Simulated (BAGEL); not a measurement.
**C2H8BN (SMILES BN(C)C), step by step**

Wanted: a single-point energy (HF/6-31G*), then the energy (NEVPT2(2,2)/6-31G*), then a single-point energy (CASPT2(2,2)/6-31G*) of C2H8BN. 

The results are computed with BAGEL 1.2.2.

## 1. Starting point

The species is C2H8BN (12 atoms), meant as a singlet with charge 0. As SMILES, `BN(C)C`. The C3–H8 distance was set to 2.068 Å, away from the relaxed value. At this shape a bond of the SMILES string is far longer than usual.

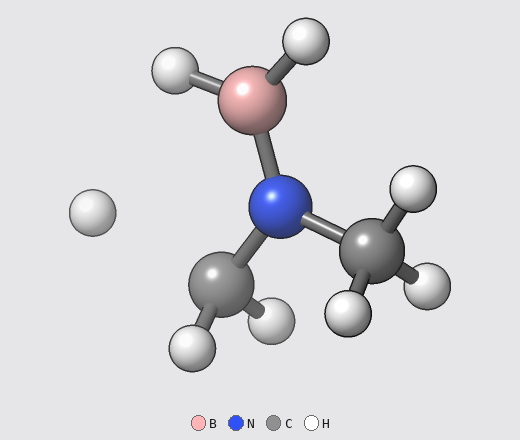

Viewed from a chosen angle; boron pink, nitrogen blue, carbon grey, hydrogen white.

## 2. The energy at HF/6-31G(d) (density fitting with svp-jkfit, spherical functions) (run 1)

File job.json:

```json
{ "bagel" : [

{
  "title" : "molecule",
  "basis" : "6-31gs.json",
  "df_basis" : "svp-jkfit",
  "angstrom" : true,
  "geometry" : [
    { "atom" : "B", "xyz" : [       0.340559,       1.025459,      -0.655223 ] },
    { "atom" : "N", "xyz" : [       0.446459,      -0.355141,      -0.670023 ] },
    { "atom" : "C", "xyz" : [      -0.123041,      -1.208441,       0.347977 ] },
    { "atom" : "C", "xyz" : [       1.137659,      -1.089741,      -1.705023 ] },
    { "atom" : "H", "xyz" : [       0.843959,       1.654959,      -1.541023 ] },
    { "atom" : "H", "xyz" : [      -0.251441,       1.551859,       0.243077 ] },
    { "atom" : "H", "xyz" : [      -0.846041,      -1.907541,      -0.088123 ] },
    { "atom" : "H", "xyz" : [      -1.083500,      -0.057600,       1.772800 ] },
    { "atom" : "H", "xyz" : [       0.655959,      -1.802641,       0.839877 ] },
    { "atom" : "H", "xyz" : [       0.457359,      -1.784441,      -2.211423 ] },
    { "atom" : "H", "xyz" : [       1.544559,      -0.398141,      -2.440423 ] },
    { "atom" : "H", "xyz" : [       1.958959,      -1.680341,      -1.282623 ] }
  ]
},

{
  "title" : "hf"
},

{
  "title" : "print",
  "file" : "orbitals.molden",
  "orbitals" : true
}

]}
```

The basis set 6-31G* is read from a file made from the Basis Set Exchange's data (not shown).

Run with:

```sh
$ BAGEL_NUM_THREADS=1 BAGEL job.json > job.out
```

Standard output:

```text
* using 1 threads per process

  ===============================================================
  ===============================================================

  *** Geometry ***

  { "atom" : "B", "xyz" : [      0.643563,      1.937837,     -1.238192 ] },
  { "atom" : "N", "xyz" : [      0.843685,     -0.671119,     -1.266160 ] },
  { "atom" : "C", "xyz" : [     -0.232514,     -2.283623,      0.657581 ] },
  { "atom" : "C", "xyz" : [      2.149864,     -2.059312,     -3.222027 ] },
  { "atom" : "H", "xyz" : [      1.594851,      3.127419,     -2.912111 ] },
  { "atom" : "H", "xyz" : [     -0.475155,      2.932588,      0.459349 ] },
  { "atom" : "H", "xyz" : [     -1.598786,     -3.604730,     -0.166528 ] },
  { "atom" : "H", "xyz" : [     -2.047518,     -0.108848,      3.350106 ] },
  { "atom" : "H", "xyz" : [      1.239583,     -3.406498,      1.587138 ] },
  { "atom" : "H", "xyz" : [      0.864283,     -3.372105,     -4.178984 ] },
  { "atom" : "H", "xyz" : [      2.918793,     -0.752377,     -4.611731 ] },
  { "atom" : "H", "xyz" : [      3.701896,     -3.175384,     -2.423806 ] },

  Number of auxiliary basis functions:      446

  Since a DF basis is specified, we compute 2- and 3-index integrals:
    o Being stored without compression. Storage requirement is 0.018 GB

  Number of basis functions:       72
  Number of electrons      :       32

    * METHOD: MOLECULE                             0.17

  *** RHF ***

  === Nuclear Repulsion ===
   119.4134987225

      * DIIS with orbital gradients will be used.

  === RHF iteration (6-31gs.json) ===
      0       -159.21777471          0.01972971           0.04
      1       -159.32736865          0.01181625           0.03
      2       -159.37202751          0.00253618           0.04
      3       -159.37500687          0.00049893           0.03
      4       -159.37514694          0.00015549           0.04
      5       -159.37517335          0.00007244           0.04
      6       -159.37517698          0.00002440           0.04
      7       -159.37517770          0.00000601           0.03
      8       -159.37517774          0.00000220           0.03
      9       -159.37517774          0.00000080           0.03
     10       -159.37517774          0.00000022           0.03
     11       -159.37517774          0.00000007           0.03
     12       -159.37517774          0.00000002           0.03
     13       -159.37517774          0.00000001           0.03
    * SCF iteration converged.

    * Permanent dipole moment:
           (   -0.340546,     0.884627,     0.451009) a.u.

    * METHOD: HF                                   0.62

    * METHOD: PRINT                                0.01

  ===============================================================
```

Run time: 1.1 s. Hardware: 1 thread of Arm Neoverse V2, shared host; peak memory 0.14 GiB.

## 3. A single-point energy at NEVPT2(2,2)/6-31G(d) (density fitting with svp-jkfit, spherical functions) (run 2)

File input.json:

```json
{ "bagel": [

{
  "title": "molecule",
  "basis": "6-31gs.json",
  "df_basis": "svp-jkfit",
  "angstrom": "true",
  "geometry": [
    { "atom": "B", "xyz": [    0.340559,    1.025459,   -0.655223 ] },
    { "atom": "N", "xyz": [    0.446459,   -0.355141,   -0.670023 ] },
    { "atom": "C", "xyz": [   -0.123041,   -1.208441,    0.347977 ] },
    { "atom": "C", "xyz": [    1.137659,   -1.089741,   -1.705023 ] },
    { "atom": "H", "xyz": [    0.843959,    1.654959,   -1.541023 ] },
    { "atom": "H", "xyz": [   -0.251441,    1.551859,    0.243077 ] },
    { "atom": "H", "xyz": [   -0.846041,   -1.907541,   -0.088123 ] },
    { "atom": "H", "xyz": [   -1.083500,   -0.057600,    1.772800 ] },
    { "atom": "H", "xyz": [    0.655959,   -1.802641,    0.839877 ] },
    { "atom": "H", "xyz": [    0.457359,   -1.784441,   -2.211423 ] },
    { "atom": "H", "xyz": [    1.544559,   -0.398141,   -2.440423 ] },
    { "atom": "H", "xyz": [    1.958959,   -1.680341,   -1.282623 ] }
  ]
},
{ "title": "hf" },
{ "title": "casscf", "nstate": 1, "nact": 2, "nclosed": 15, "nspin": 0, "active": [16, 17], "maxiter": 200, "natocc": "true" },
{
  "title": "nevpt2",
  "nstate": 1,
  "nact": 2,
  "nclosed": 15,
  "nspin": 0,
  "active": [16, 17],
  "maxiter": 200,
  "natocc": "true",
  "ncore": 4
},
{ "title": "print", "file": "orbitals.molden", "orbitals": "true" }

]}
```

The basis set 6-31G* is read from a file made from the Basis Set Exchange's data (not shown).

Run with:

```sh
$ BAGEL_NUM_THREADS=1 BAGEL input.json > input.out
```

Standard output:

```text
* using 1 threads per process

  ===============================================================
  ===============================================================

  *** Geometry ***

  { "atom" : "B", "xyz" : [      0.643563,      1.937837,     -1.238192 ] },
  { "atom" : "N", "xyz" : [      0.843685,     -0.671119,     -1.266160 ] },
  { "atom" : "C", "xyz" : [     -0.232514,     -2.283623,      0.657581 ] },
  { "atom" : "C", "xyz" : [      2.149864,     -2.059312,     -3.222027 ] },
  { "atom" : "H", "xyz" : [      1.594851,      3.127419,     -2.912111 ] },
  { "atom" : "H", "xyz" : [     -0.475155,      2.932588,      0.459349 ] },
  { "atom" : "H", "xyz" : [     -1.598786,     -3.604730,     -0.166528 ] },
  { "atom" : "H", "xyz" : [     -2.047518,     -0.108848,      3.350106 ] },
  { "atom" : "H", "xyz" : [      1.239583,     -3.406498,      1.587138 ] },
  { "atom" : "H", "xyz" : [      0.864283,     -3.372105,     -4.178984 ] },
  { "atom" : "H", "xyz" : [      2.918793,     -0.752377,     -4.611731 ] },
  { "atom" : "H", "xyz" : [      3.701896,     -3.175384,     -2.423806 ] },

  Number of auxiliary basis functions:      446

  Since a DF basis is specified, we compute 2- and 3-index integrals:
    o Being stored without compression. Storage requirement is 0.018 GB

  Number of basis functions:       72
  Number of electrons      :       32

    * METHOD: MOLECULE                             0.17

  *** RHF ***

  === Nuclear Repulsion ===
   119.4134987225

      * DIIS with orbital gradients will be used.

  === RHF iteration (6-31gs.json) ===
      0       -159.21777471          0.01972971           0.03
      1       -159.32736865          0.01181625           0.03
      2       -159.37202751          0.00253618           0.03
      3       -159.37500687          0.00049893           0.03
      4       -159.37514694          0.00015549           0.03
      5       -159.37517335          0.00007244           0.03
      6       -159.37517698          0.00002440           0.03
      7       -159.37517770          0.00000601           0.03
      8       -159.37517774          0.00000220           0.03
      9       -159.37517774          0.00000080           0.03
     10       -159.37517774          0.00000022           0.03
     11       -159.37517774          0.00000007           0.03
     12       -159.37517774          0.00000002           0.03
     13       -159.37517774          0.00000001           0.03
    * SCF iteration converged.

    * Permanent dipole moment:
           (   -0.340546,     0.884627,     0.451009) a.u.

    * METHOD: HF                                   0.57

  ---------------------------
      CASSCF calculation
  ---------------------------

    ==== Active orbitals : =====
         Orbital 16
         Orbital 17
    ============================

    * nstate   :      1
    * nclosed  :     15
    * nact     :      2
    * nvirt    :     55
  === CASSCF iteration (6-31gs.json) ===

    * Using the second-order algorithm

      0  0      -159.41561417     4.69e-03      0.01

      1  0      -159.43605465     1.17e-03      0.19

      2  0      -159.43669092     3.15e-04      0.18

      3  0      -159.43671140     7.37e-05      0.19

      4  0      -159.43671235     1.73e-05      0.19

      5  0      -159.43671240     4.07e-06      0.19

      6  0      -159.43671240     9.58e-07      0.19

      7  0      -159.43671241     2.25e-07      0.17

      8  0      -159.43671241     5.30e-08      0.17

      9  0      -159.43671241     1.24e-08      0.14

     10  0      -159.43671241     2.92e-09      0.14

    * Second-order optimization converged. *

     guess   0:   closed 1.                   open ..

  === FCI iteration ===

      0  0      -159.37047830     8.81e-02      0.00
      1  0      -159.43629832     6.67e-03      0.00
      2  0 *    -159.43671241     2.78e-16      0.00

     * ci vector, state   0, <S^2> = 0.0000
       2.     0.9359332673
       .2    -0.3521773973

    * METHOD: CASSCF                               1.85

    * freezing 4 orbitals

  === DF-NEVPT2 calculation ===

    * 3-index integral transformation done
    * assembly done

      NEVPT2 correlation energy:   -0.4771191093      0.12

          (+0)     -0.4323110951
          (+0)'    -0.0113499067
          (+1)     -0.0084357116
          (+1)'    -0.0000000000
          (+2)     -0.0002588533
          (-1)     -0.0236819982
          (-1)'     0.0000000000
          (-2)     -0.0010815446

      NEVPT2 total energy:       -159.9138315145

    * METHOD: NEVPT2                               0.20

    * METHOD: PRINT                                0.01

  ===============================================================
```

Run time: 3.3 s. Hardware: 1 thread of Arm Neoverse V2, shared host; peak memory 0.14 GiB.

## 4. The energy at CASPT2(2,2)/6-31G(d) (density fitting with svp-jkfit, spherical functions) (run 3)

File job.json:

```json
{ "bagel": [

{
  "title": "molecule",
  "basis": "6-31gs.json",
  "df_basis": "svp-jkfit",
  "angstrom": true,
  "geometry": [
    { "atom": "B", "xyz": [       0.340559,       1.025459,      -0.655223 ] },
    { "atom": "N", "xyz": [       0.446459,      -0.355141,      -0.670023 ] },
    { "atom": "C", "xyz": [      -0.123041,      -1.208441,       0.347977 ] },
    { "atom": "C", "xyz": [       1.137659,      -1.089741,      -1.705023 ] },
    { "atom": "H", "xyz": [       0.843959,       1.654959,      -1.541023 ] },
    { "atom": "H", "xyz": [      -0.251441,       1.551859,       0.243077 ] },
    { "atom": "H", "xyz": [      -0.846041,      -1.907541,      -0.088123 ] },
    { "atom": "H", "xyz": [      -1.083500,      -0.057600,       1.772800 ] },
    { "atom": "H", "xyz": [       0.655959,      -1.802641,       0.839877 ] },
    { "atom": "H", "xyz": [       0.457359,      -1.784441,      -2.211423 ] },
    { "atom": "H", "xyz": [       1.544559,      -0.398141,      -2.440423 ] },
    { "atom": "H", "xyz": [       1.958959,      -1.680341,      -1.282623 ] }
  ]
},

{
  "title": "hf"
},

{
  "title": "casscf",
  "nstate": 1,
  "nact": 2,
  "nclosed": 15,
  "active": [16, 17],
  "maxiter": 200,
  "natocc": true
},

{
  "title": "print",
  "file": "orbitals.molden",
  "orbitals": true
},

{
  "title": "smith",
  "method": "caspt2",
  "ms": true,
  "xms": true,
  "sssr": true,
  "shift": 0.2,
  "shift_imag": true,
  "ncore": 4
}

]}
```

The basis set 6-31G* is read from a file made from the Basis Set Exchange's data (not shown).

Run with:

```sh
$ BAGEL_NUM_THREADS=1 BAGEL job.json > job.out
```

Standard output:

```text
* using 1 threads per process

  ===============================================================
  ===============================================================

  *** Geometry ***

  { "atom" : "B", "xyz" : [      0.643563,      1.937837,     -1.238192 ] },
  { "atom" : "N", "xyz" : [      0.843685,     -0.671119,     -1.266160 ] },
  { "atom" : "C", "xyz" : [     -0.232514,     -2.283623,      0.657581 ] },
  { "atom" : "C", "xyz" : [      2.149864,     -2.059312,     -3.222027 ] },
  { "atom" : "H", "xyz" : [      1.594851,      3.127419,     -2.912111 ] },
  { "atom" : "H", "xyz" : [     -0.475155,      2.932588,      0.459349 ] },
  { "atom" : "H", "xyz" : [     -1.598786,     -3.604730,     -0.166528 ] },
  { "atom" : "H", "xyz" : [     -2.047518,     -0.108848,      3.350106 ] },
  { "atom" : "H", "xyz" : [      1.239583,     -3.406498,      1.587138 ] },
  { "atom" : "H", "xyz" : [      0.864283,     -3.372105,     -4.178984 ] },
  { "atom" : "H", "xyz" : [      2.918793,     -0.752377,     -4.611731 ] },
  { "atom" : "H", "xyz" : [      3.701896,     -3.175384,     -2.423806 ] },

  Number of auxiliary basis functions:      446

  Since a DF basis is specified, we compute 2- and 3-index integrals:
    o Being stored without compression. Storage requirement is 0.018 GB

  Number of basis functions:       72
  Number of electrons      :       32

    * METHOD: MOLECULE                             0.17

  *** RHF ***

  === Nuclear Repulsion ===
   119.4134987225

      * DIIS with orbital gradients will be used.

  === RHF iteration (6-31gs.json) ===
      0       -159.21777471          0.01972971           0.03
      1       -159.32736865          0.01181625           0.03
      2       -159.37202751          0.00253618           0.03
      3       -159.37500687          0.00049893           0.03
      4       -159.37514694          0.00015549           0.03
      5       -159.37517335          0.00007244           0.03
      6       -159.37517698          0.00002440           0.03
      7       -159.37517770          0.00000601           0.03
      8       -159.37517774          0.00000220           0.03
      9       -159.37517774          0.00000080           0.03
     10       -159.37517774          0.00000022           0.03
     11       -159.37517774          0.00000007           0.03
     12       -159.37517774          0.00000002           0.03
     13       -159.37517774          0.00000001           0.03
    * SCF iteration converged.

    * Permanent dipole moment:
           (   -0.340546,     0.884627,     0.451009) a.u.

    * METHOD: HF                                   0.58

  ---------------------------
      CASSCF calculation
  ---------------------------

    ==== Active orbitals : =====
         Orbital 16
         Orbital 17
    ============================

    * nstate   :      1
    * nclosed  :     15
    * nact     :      2
    * nvirt    :     55
  === CASSCF iteration (6-31gs.json) ===

    * Using the second-order algorithm

      0  0      -159.41561417     4.69e-03      0.02

      1  0      -159.43605465     1.17e-03      0.19

      2  0      -159.43669092     3.15e-04      0.18

      3  0      -159.43671140     7.37e-05      0.19

      4  0      -159.43671235     1.73e-05      0.19

      5  0      -159.43671240     4.07e-06      0.19

      6  0      -159.43671240     9.58e-07      0.19

      7  0      -159.43671241     2.25e-07      0.18

      8  0      -159.43671241     5.30e-08      0.17

      9  0      -159.43671241     1.24e-08      0.14

     10  0      -159.43671241     2.92e-09      0.18

    * Second-order optimization converged. *

     guess   0:   closed 1.                   open ..

  === FCI iteration ===

      0  0      -159.37047830     8.81e-02      0.00
      1  0      -159.43629832     6.67e-03      0.00
      2  0 *    -159.43671241     2.78e-16      0.00

     * ci vector, state   0, <S^2> = 0.0000
       2.     0.9359332673
       .2    -0.3521773973

    * METHOD: CASSCF                               1.92

    * METHOD: PRINT                                0.01

  === SMITH program ===

    * freezing 4 orbitals

    * Approximate memory requirement for SMITH calulation per MPI process:
      o Storage requirement for T-amplitude, lambda, and residual is 0.01 GB
      o Storage requirement for MO integrals is 0.00 GB
    * Calculating and saving rdm4f

    * Zeroth order energy : state  0       -0.5761589005

    * CASPT2 iteration is performed using orthogonal basis

      -------------------------------------------  CASPT2 iteration  ---------------------------------------------------
       #      aibj      arbs      arbi      airj      risj      airs      arst      rist         Etot      error   time
      ------------------------------------------------------------------------------------------------------------------

       0  -0.43060  -0.00137  -0.02503  -0.00917  -0.00038  -0.01122  -0.00000  -0.00000   -0.4777785  0.0007557   0.06
       1  -0.43065  -0.00137  -0.02506  -0.00921  -0.00039  -0.01134  -0.00000  -0.00000   -0.4780285  0.0000870   0.06
       2  -0.43065  -0.00137  -0.02506  -0.00921  -0.00039  -0.01134  -0.00000  -0.00000   -0.4780321  0.0000110   0.06
       3  -0.43065  -0.00137  -0.02506  -0.00921  -0.00039  -0.01134  -0.00000  -0.00000   -0.4780322  0.0000015   0.07
       4  -0.43065  -0.00137  -0.02506  -0.00921  -0.00039  -0.01134   0.00000  -0.00000   -0.4780322  0.0000002   0.07

      ------------------------------------------------------------------------------------------------------------------

    * CASPT2 energy : state  0     -159.9172776410
        w/o shift correction       -159.9147445767
        reference weight              0.8607740055

    * METHOD: SMITH                                0.50

  ===============================================================
```

Run time: 3.6 s. Hardware: 1 thread of Arm Neoverse V2, shared host; peak memory 0.14 GiB.

## 5. Summary of results

| quantity | value |
| --- | --- |
| run 1, HF/6-31G*: total energy | -159.37518 Eh |
| run 1, HF/6-31G*: dipole moment | 2.67 D |
| run 1, HF/6-31G*: HOMO energy | -9.85 eV |
| run 1, HF/6-31G*: LUMO energy | 1.93 eV |
| run 1, HF/6-31G*: HOMO–LUMO gap | 11.77 eV |
| run 2, NEVPT2(2,2)/6-31G*: total energy | -159.91383 Eh |
| run 3, CASPT2(2,2)/6-31G*: total energy | -159.91728 Eh |
